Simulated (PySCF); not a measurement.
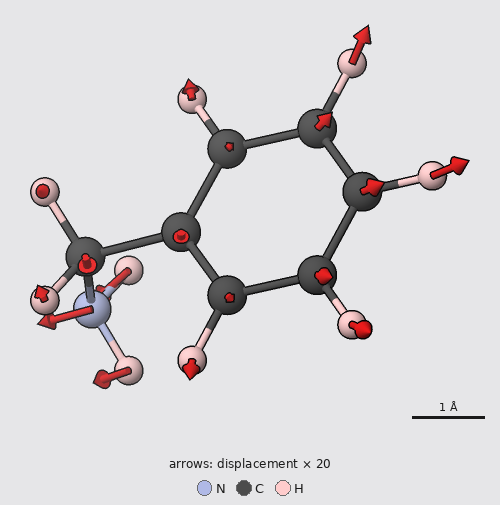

A relaxation of C₇H₉N. The starting structure is drawn; red arrows show the displacements, 20 times their true length. The two geometries are superimposed by the best rigid fit.

The picture is a ball-and-stick view, seen at a tilt.

The start comes from GFN2-xTB.

The calculation used PBE0-D3(BJ)/def2-SVP geometry optimisation, gas phase (PySCF 2.14.0, density-fitted response routines). 

Question: Describe the change and its energy.

Answer: The largest move after the best rigid fit is that of the N atom, 0.045 Å. Largest moves by element: N 0.045 Å, H 0.041 Å, C 0.025 Å. Among the contacts that change: C–H 1.080 → 1.093 Å, C–C 1.390 → 1.400 Å, C–H 1.093 → 1.102 Å, C–N 1.460 → 1.454 Å. Among the angles between lasting bonds that change: H–C–H 108.4° → 106.1°, H–N–H 107.3° → 105.3°, N–C–C 113.1° → 115.1°. Over 4 geometry steps the energy falls by 4.41 kJ/mol. The largest force component goes from 0.77 to 0.012 eV/Å.

The PBE0-D3(BJ)/def2-SVP geometry optimisation behind this (17 atoms in its input) took 43 s on one thread (processor not recorded).
